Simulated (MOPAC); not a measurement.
# Energy and gradient calculation, with input and output: C2H5NOZn

C2H5NOZn, computed with PM6, closed shell (MOPAC 23.2.5).

The geometry: force field.

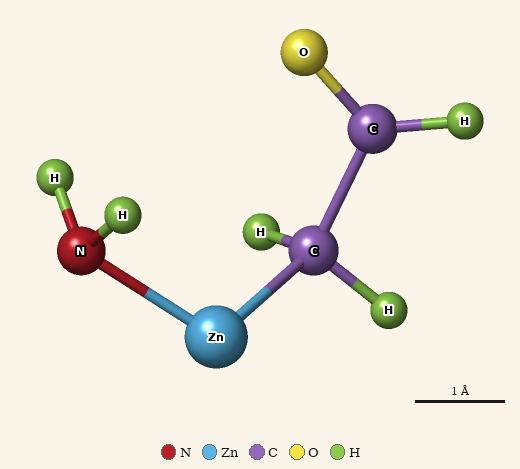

Fig. 1: The structure as given in the input (ball-and-stick view, seen at a tilt). Sticks mark near contacts. Bond lengths as drawn: C–C 1.58 Å, C–H 1.05 to 1.11 Å, C–O 1.21 Å, C–Zn 1.91 Å, H–N 1.01 to 1.07 Å and N–Zn 1.83 Å.

**Input (calc.mop)**
```
PM6 1SCF BONDS GRADIENTS DISP AUX(PRECISION=6) THREADS=1
C2H5NOZn, PM6

N     -2.025700 1     0.893300 1     0.174700 1
Zn    -1.409000 1    -0.810900 1    -0.057100 1
C      0.417400 1    -0.725900 1    -0.605700 1
C      1.537200 1    -0.191700 1     0.365600 1
O      1.366900 1     0.927900 1     0.781100 1
H     -1.773100 1     0.811300 1     1.151400 1
H     -1.500900 1     1.751800 1    -0.199000 1
H      0.710500 1    -1.770200 1    -0.842600 1
H      0.471200 1    -0.107300 1    -1.481500 1
H      2.288700 1    -0.829600 1     0.716100 1
```

Command:
```bash
mopac calc.mop
```

**The program's output**
```
MOPAC v23.2.5
PM6 CALCULATION RESULTS

 *  PM6        - The PM6 Hamiltonian to be used
 *  1SCF       - DO 1 SCF AND THEN STOP
 *  THREADS=1  - MULTI-THREADING NOT USED
 *  AUX        - OUTPUT AUXILIARY INFORMATION
 *  GRADIENTS  - ALL GRADIENTS TO BE PRINTED
 *  DISP       - PRINT DISPERSION AND HYDROGEN BOND ENERGIES
 *  BONDS      - FINAL BOND-ORDER MATRIX TO BE PRINTED
PM6 1SCF BONDS GRADIENTS DISP AUX(PRECISION=6) THREADS=1
 C2H5NOZn, PM6

   ATOM   CHEMICAL          X               Y               Z
  NUMBER   SYMBOL      (ANGSTROMS)     (ANGSTROMS)     (ANGSTROMS)

     1       N         -2.02570000  *   0.89330000  *   0.17470000  *
     2      Zn         -1.40900000  *  -0.81090000  *  -0.05710000  *
     3       C          0.41740000  *  -0.72590000  *  -0.60570000  *
     4       C          1.53720000  *  -0.19170000  *   0.36560000  *
     5       O          1.36690000  *   0.92790000  *   0.78110000  *
     6       H         -1.77310000  *   0.81130000  *   1.15140000  *
     7       H         -1.50090000  *   1.75180000  *  -0.19900000  *
     8       H          0.71050000  *  -1.77020000  *  -0.84260000  *
     9       H          0.47120000  *  -0.10730000  *  -1.48150000  *
    10       H          2.28870000  *  -0.82960000  *   0.71610000  *

          CARTESIAN COORDINATES

    NO.       ATOM           X           Y           Z

     1         N         -2.0257      0.8933      0.1747
     2        Zn         -1.4090     -0.8109     -0.0571
     3         C          0.4174     -0.7259     -0.6057
     4         C          1.5372     -0.1917      0.3656
     5         O          1.3669      0.9279      0.7811
     6         H         -1.7731      0.8113      1.1514
     7         H         -1.5009      1.7518     -0.1990
     8         H          0.7105     -1.7702     -0.8426
     9         H          0.4712     -0.1073     -1.4815
    10         H          2.2887     -0.8296      0.7161

           Empirical Formula: C2 H5 N O Zn  =    10 atoms

      MOLECULAR POINT GROUP   :   C1

      RHF CALCULATION, NO. OF DOUBLY OCCUPIED LEVELS = 13

 -------------------------------------------------------------------------------
 PM6 1SCF BONDS GRADIENTS DISP AUX(PRECISION=6) THREADS=1
 C2H5NOZn, PM6

     1SCF WAS SPECIFIED, SO BFGS WAS NOT USED
     SCF FIELD WAS ACHIEVED

                              PM6 CALCULATION

          FINAL HEAT OF FORMATION =         49.11027 KCAL/MOL =     205.47735 KJ/MOL

          TOTAL ENERGY            =     -18653.99034 KCAL/MOL = ELECTRONIC ENERGY + CORE-CORE REPULSION
          ENERGY OF ATOMS         =      18703.10061 KCAL/MOL
                              SUM =         49.11027 KCAL/MOL
          DISPERSION ENERGY       =          0.00000 KCAL/MOL
                              SUM =         49.11027 KCAL/MOL = FINAL HEAT OF FORMATION

          TOTAL ENERGY            =       -808.91358 EV
          ELECTRONIC ENERGY       =      -2437.48877 EV
          CORE-CORE REPULSION     =       1628.57519 EV
          COSMO AREA              =        115.47 SQUARE ANGSTROMS
          COSMO VOLUME            =        100.99 CUBIC ANGSTROMS

          GRADIENT NORM           =        149.49575          =       47.27471 PER ATOM
          IONIZATION POTENTIAL    =          8.415131 EV
          HOMO LUMO ENERGIES (EV) =         -8.415 -1.677
          NO. OF FILLED LEVELS    =         13
          MOLECULAR WEIGHT        =        124.4476         POINT GROUP:  C1

          MOLECULAR DIMENSIONS (Angstroms)

            Atom       Atom       Distance
            H    10    N     1     4.67713
            H     8    O     5     3.21042
            H     6    H     9     2.46907

          SCF CALCULATIONS        =          1

          WALL-CLOCK TIME         =      0.012 SECONDS
          COMPUTATION TIME        =      0.015 SECONDS

          LARGEST ATOMIC GRADIENTS

          Atom     Label                     Cartesian Gradients           Cartesian Coordinates       |Gradient|
                                           X          Y          Z        X          Y          Z

             3       C                 -69.864     45.250    -25.110    0.41740   -0.72590   -0.60570     86.943
             4       C                  80.354     -6.885     15.884    1.53720   -0.19170    0.36560     82.198
             6       H                  14.219    -48.890    -38.375   -1.77310    0.81130    1.15140     63.757
             7       H                  16.295     29.543     -8.700   -1.50090    1.75180   -0.19900     34.843
            10       H                 -20.343     18.827      1.188    2.28870   -0.82960    0.71610     27.744
             2      Zn                  -0.709     -7.361     24.584   -1.40900   -0.81090   -0.05710     25.672
             9       H                  -1.196    -12.034     21.924    0.47120   -0.10730   -1.48150     25.038
             5       O                 -14.315    -15.764     -5.963    1.36690    0.92790    0.78110     22.113
             8       H                  -5.643      3.087     10.993    0.71050   -1.77020   -0.84260     12.736
             1       N                   1.201     -5.773      3.574   -2.02570    0.89330    0.17470      6.895

       FINAL  POINT  AND  DERIVATIVES

   PARAMETER     ATOM    TYPE            VALUE        GRADIENT
      1          1  N    CARTESIAN X    -2.025700      1.200730  KCAL/ANGSTROM
      2          1  N    CARTESIAN Y     0.893300     -5.772990  KCAL/ANGSTROM
      3          1  N    CARTESIAN Z     0.174700      3.574499  KCAL/ANGSTROM
      4          2 Zn    CARTESIAN X    -1.409000     -0.709232  KCAL/ANGSTROM
      5          2 Zn    CARTESIAN Y    -0.810900     -7.360963  KCAL/ANGSTROM
      6          2 Zn    CARTESIAN Z    -0.057100     24.583910  KCAL/ANGSTROM
      7          3  C    CARTESIAN X     0.417400    -69.864008  KCAL/ANGSTROM
      8          3  C    CARTESIAN Y    -0.725900     45.249960  KCAL/ANGSTROM
      9          3  C    CARTESIAN Z    -0.605700    -25.109825  KCAL/ANGSTROM
     10          4  C    CARTESIAN X     1.537200     80.354018  KCAL/ANGSTROM
     11          4  C    CARTESIAN Y    -0.191700     -6.885255  KCAL/ANGSTROM
     12          4  C    CARTESIAN Z     0.365600     15.884106  KCAL/ANGSTROM
     13          5  O    CARTESIAN X     1.366900    -14.314564  KCAL/ANGSTROM
     14          5  O    CARTESIAN Y     0.927900    -15.764441  KCAL/ANGSTROM
     15          5  O    CARTESIAN Z     0.781100     -5.962819  KCAL/ANGSTROM
     16          6  H    CARTESIAN X    -1.773100     14.218787  KCAL/ANGSTROM
     17          6  H    CARTESIAN Y     0.811300    -48.889950  KCAL/ANGSTROM
     18          6  H    CARTESIAN Z     1.151400    -38.374589  KCAL/ANGSTROM
     19          7  H    CARTESIAN X    -1.500900     16.295274  KCAL/ANGSTROM
     20          7  H    CARTESIAN Y     1.751800     29.543306  KCAL/ANGSTROM
     21          7  H    CARTESIAN Z    -0.199000     -8.700331  KCAL/ANGSTROM
     22          8  H    CARTESIAN X     0.710500     -5.642534  KCAL/ANGSTROM
     23          8  H    CARTESIAN Y    -1.770200      3.086513  KCAL/ANGSTROM
     24          8  H    CARTESIAN Z    -0.842600     10.993267  KCAL/ANGSTROM
     25          9  H    CARTESIAN X     0.471200     -1.195612  KCAL/ANGSTROM
     26          9  H    CARTESIAN Y    -0.107300    -12.033615  KCAL/ANGSTROM
     27          9  H    CARTESIAN Z    -1.481500     21.923918  KCAL/ANGSTROM
     28         10  H    CARTESIAN X     2.288700    -20.342858  KCAL/ANGSTROM
     29         10  H    CARTESIAN Y    -0.829600     18.827434  KCAL/ANGSTROM
     30         10  H    CARTESIAN Z     0.716100      1.187863  KCAL/ANGSTROM

   ATOM   CHEMICAL          X               Y               Z
  NUMBER   SYMBOL      (ANGSTROMS)     (ANGSTROMS)     (ANGSTROMS)

     1       N         -2.02570000  *   0.89330000  *   0.17470000  *
     2      Zn         -1.40900000  *  -0.81090000  *  -0.05710000  *
     3       C          0.41740000  *  -0.72590000  *  -0.60570000  *
     4       C          1.53720000  *  -0.19170000  *   0.36560000  *
     5       O          1.36690000  *   0.92790000  *   0.78110000  *
     6       H         -1.77310000  *   0.81130000  *   1.15140000  *
     7       H         -1.50090000  *   1.75180000  *  -0.19900000  *
     8       H          0.71050000  *  -1.77020000  *  -0.84260000  *
     9       H          0.47120000  *  -0.10730000  *  -1.48150000  *
    10       H          2.28870000  *  -0.82960000  *   0.71610000  *

                             CARTESIAN COORDINATES

   1    N       -2.025700000     0.893300000     0.174700000
   2   Zn       -1.409000000    -0.810900000    -0.057100000
   3    C        0.417400000    -0.725900000    -0.605700000
   4    C        1.537200000    -0.191700000     0.365600000
   5    O        1.366900000     0.927900000     0.781100000
   6    H       -1.773100000     0.811300000     1.151400000
   7    H       -1.500900000     1.751800000    -0.199000000
   8    H        0.710500000    -1.770200000    -0.842600000
   9    H        0.471200000    -0.107300000    -1.481500000
  10    H        2.288700000    -0.829600000     0.716100000

           Empirical Formula: C2 H5 N O Zn  =    10 atoms

      MOLECULAR POINT GROUP   :   C1

                  EIGENVALUES
 -32.21981 -29.71778 -25.84966 -21.53188 -16.65510 -15.44743 -14.87389 -14.52166
 -13.66537 -12.66367 -10.99656 -10.21348  -8.41513  -1.67698   0.22757   0.41856
   2.89276   3.26280   4.36717   4.66469   4.91313   5.41297   6.22294   6.93643
   7.80327

              NET ATOMIC CHARGES AND DIPOLE CONTRIBUTIONS

  ATOM NO.   TYPE          CHARGE      No. of ELECS.   s-Pop       p-Pop
    1          N          -0.715208        5.7152     1.60215     4.11305
    2         Zn           0.410944        1.5891     1.00941     0.57965
    3          C          -0.565726        4.5657     1.07335     3.49238
    4          C           0.439685        3.5603     1.13502     2.42529
    5          O          -0.468540        6.4685     1.84816     4.62038
    6          H           0.192051        0.8079     0.80795
    7          H           0.250799        0.7492     0.74920
    8          H           0.166128        0.8339     0.83387
    9          H           0.195982        0.8040     0.80402
   10          H           0.093886        0.9061     0.90611
 DIPOLE           X         Y         Z       TOTAL
 POINT-CHG.     1.813    -4.219    -0.974     4.694
 HYBRID        -0.276    -0.926     0.618     1.147
 SUM            1.537    -5.145    -0.357     5.382

          ATOMIC ORBITAL ELECTRON POPULATIONS

     Atom    s        px        py        pz
    1  N   1.60215   1.63857   1.25729   1.21719
    2 Zn   1.00941   0.22671   0.27931   0.07363
    3  C   1.07335   1.13586   1.16246   1.19406
    4  C   1.13502   0.84660   0.84404   0.73465
    5  O   1.84816   1.74780   1.34014   1.53244
    6  H   0.80795
    7  H   0.74920
    8  H   0.83387
    9  H   0.80402
   10  H   0.90611

          BONDING CONTRIBUTION OF EACH M.O.

  1.4534  1.5221  1.6563  1.5650  1.4296  1.8069  1.6721  1.6766  1.7479  1.6436
  1.5676  0.8070  0.7568 -0.8989 -0.8079 -1.1708 -2.0835 -1.5554 -1.9617 -1.4722
 -1.8688 -1.9114 -1.8658 -1.8714 -1.8374

            (VALENCIES)   BOND ORDERS

     1  N     (2.863)     2 Zn 0.937     6  H 0.918     7  H 0.907     3  C 0.095

     2 Zn     (1.920)     1  N 0.937     3  C 0.857     6  H 0.044     7  H 0.025     4  C 0.017     9  H 0.014
                          8  H 0.011     5  O 0.011

     3  C     (3.891)     8  H 0.956     4  C 0.941     9  H 0.933     2 Zn 0.857     1  N 0.095     5  O 0.085
                         10  H 0.019

     4  C     (3.786)     5  O 1.882     3  C 0.941    10  H 0.935     2 Zn 0.017

     5  O     (2.019)     4  C 1.882     3  C 0.085    10  H 0.031     2 Zn 0.011

     6  H     (0.963)     1  N 0.918     2 Zn 0.044

     7  H     (0.937)     1  N 0.907     2 Zn 0.025

     8  H     (0.972)     3  C 0.956     2 Zn 0.011

     9  H     (0.962)     3  C 0.933     2 Zn 0.014

    10  H     (0.991)     4  C 0.935     5  O 0.031     3  C 0.019

 *                    *
 * JOB ENDED NORMALLY *
 *                    *

 TOTAL JOB TIME:             0.02 SECONDS

 == MOPAC DONE ==
```

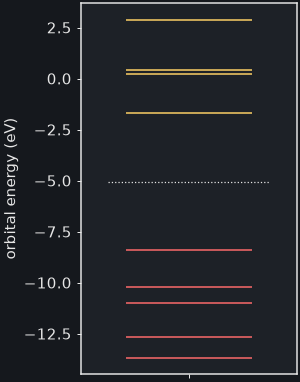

Fig. 2: Orbital energies near the frontier; the dotted line parts filled from empty levels, and levels within 0.02 eV of each other stand side by side. Highest filled −8.42 eV, lowest empty −1.68 eV, 6.74 eV apart.

**Key numbers**

| quantity | value |
| --- | --- |
| outcome | converged |
| total energy | −29.727026 hartree |
| dispersion energy | 0.000000 hartree |
| heat of formation | 49.11 kcal/mol |
| basis functions | 25 |
| largest force | 3.770 eV/Å |
| HOMO | −8.41 eV |
| LUMO | −1.68 eV |
| dipole moment | 5.38 D |
| hardware | 1 thread of Arm Neoverse N1, 98 GiB of memory available, shared host |
| peak memory | 0.11 GiB |

MOPAC's energies along a path are heats of formation.
